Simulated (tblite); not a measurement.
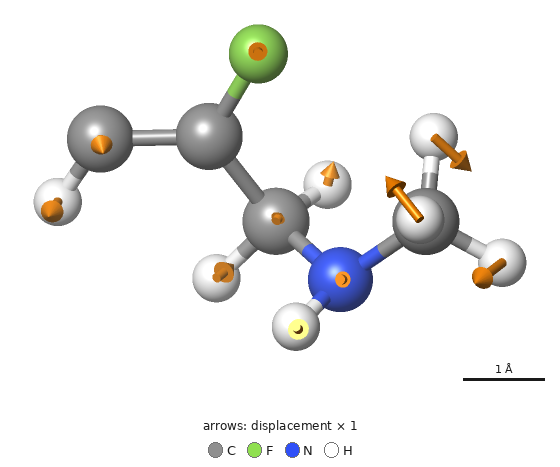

A relaxation of C₄H₇FN (multiplicity 2). The starting structure is drawn; orange arrows show the displacements, at their true length. The two geometries are superimposed by the best rigid fit.

A ball-and-stick model, seen from a free direction.

Computed with GFN2-xTB geometry optimisation, gas phase in tblite. 

> What did the optimiser do to the structure, and how much energy did it gain?

Over 76 geometry steps the energy falls by 0.442 eV. The atom that moves furthest after the best rigid fit is an H atom (0.87 Å). Largest moves by element: H 0.87 Å, C 0.37 Å, F 0.28 Å, N 0.21 Å. Some distances before and after: C–C 1.354 → 1.287 Å, C–C 1.500 → 1.555 Å, C–H 1.120 → 1.090 Å, H–N 1.042 → 1.013 Å. Bond angles that change, for instance: C–C–H 122.4° → 133.8°, F–C–C 119.8° → 109.8°, C–C–C 120.7° → 127.2°. Groups turn about C–N by about 50°, C–C by about 25°.

Run time: the GFN2-xTB geometry optimisation behind this (13 atoms in its input) took 0.33 s of wall time on one thread of Arm Neoverse V1, with a peak memory of 0.18 GiB. The host was shared with other jobs.
